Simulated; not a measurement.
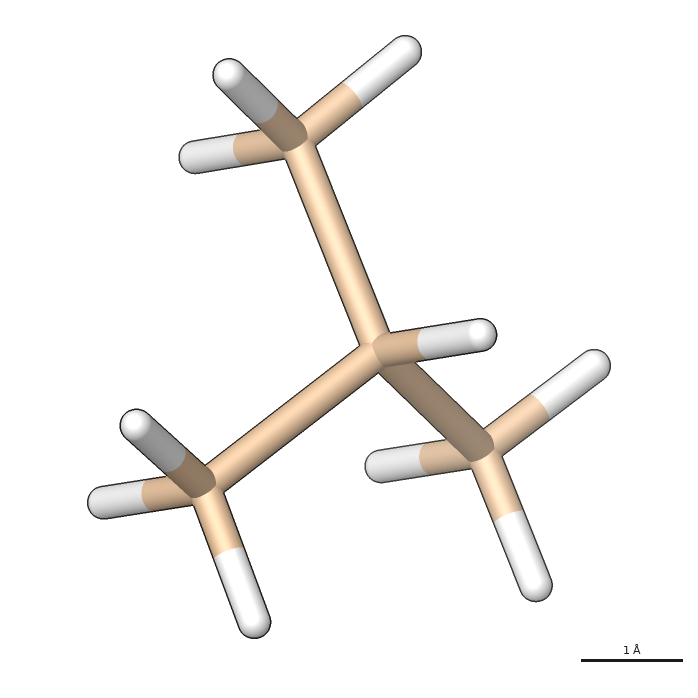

Colours: hydrogen white, silicon light orange.

Computed geometry: PBE0-D4/def2-TZVP optimisation.

Describe the molecule.

Formula Si4H10. The point group is C3v. Coordination: 4 Si tetrahedral.

The parts below concern this one geometry. Atoms keep their numbers from picture to picture.

## Geometry

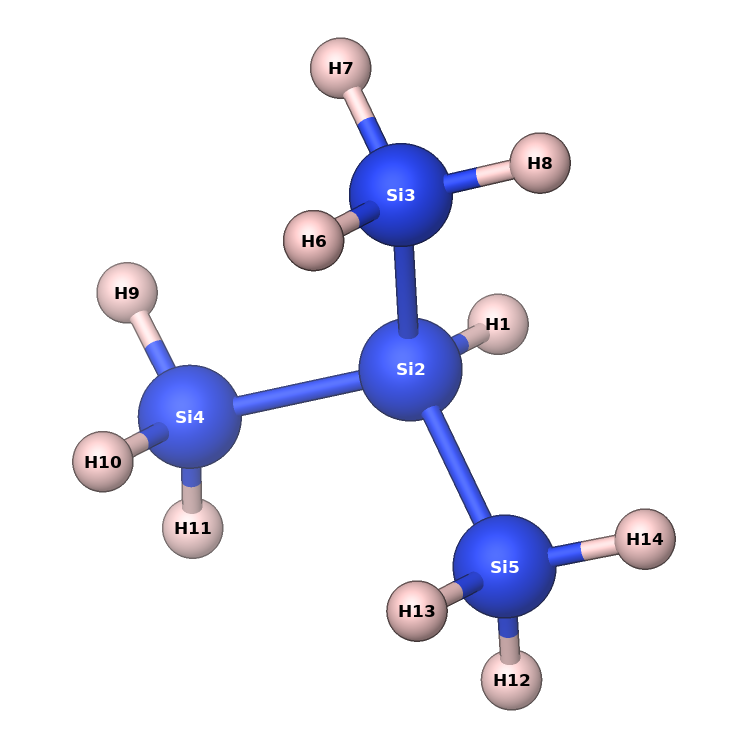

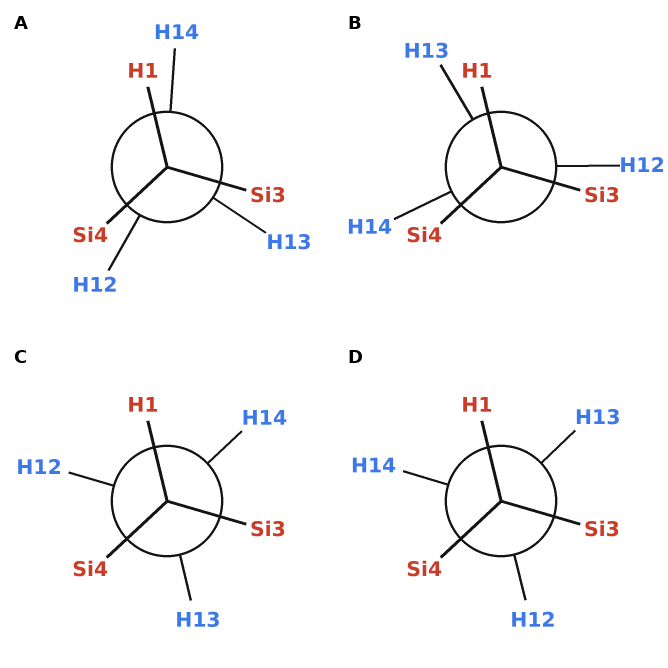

Depth is shown by fading: the farther an atom, the more it takes the colour of the background. Bonds that would overlap in a projection are set slightly apart.

Which Newman projection shows the view along Si2–Si5, with Si2 in front?

Answer. C. The torsion angle Si3–Si2–Si5–H12 is 180°, antiperiplanar (anti).

## Electronic properties

Level of theory: RKS r2SCAN0-D4/def2-TZVPP.

Estimate the dispersion correction.

Answer. −11.0 kJ/mol.

## Vibrations

Harmonic vibrations computed with RKS PBE0-D4/def2-TZVP at a stationary point of the same level.

How many vibrational modes are there, and where do they lie?

Answer. 36 modes: 75, 83, 83, 93, 94, 105, 351, 419, 419, 450, 450, 457, 566, 567, 567, 697, 697, 860, 860, 900, 932, 936, 936, 939, 939, 942, 2189, 2210, 2210, 2215, 2222, 2222, 2222, 2224, 2224, 2227 cm⁻¹.

## Charges

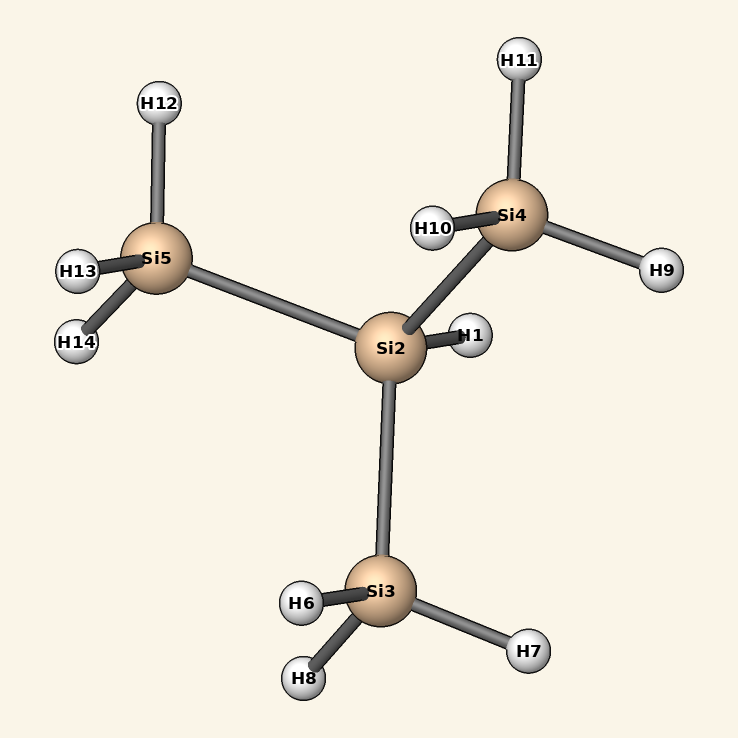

The questions are on Mulliken charges. Method: RKS PBE0-D4/def2-TZVP.

List the Mulliken charges.

```csv
atom,value (e)
H1,0.00
Si2,0.00
Si3,0.02
Si4,0.02
Si5,0.02
H6,0.00
H7,−0.01
H8,−0.01
H9,−0.01
H10,0.00
H11,−0.01
H12,−0.01
H13,0.00
H14,−0.01
```

Mulliken values depend strongly on the basis set and can even reverse the polarity of a bond.

Wall time of the runs with 14 atoms in the input: r2SCAN0-D4/def2-TZVPP, 3.4 s; PBE0-D4/def2-TZVP relaxation, 41 s; PBE0-D4/def2-TZVP vibrational analysis, 2.3 min. They ran on one NVIDIA H100 GPU, with 4 threads of AMD EPYC 7R13. Launch command: `dft run in.yaml --threads 4 --pin off --events-out ev --progress --plain --max-ram 66560MiB --backend cuda --devices 0, --max-vram 37GiB`. This isn't a like-for-like benchmark. The hosts and some GPUs were shared, and the program was a development build.
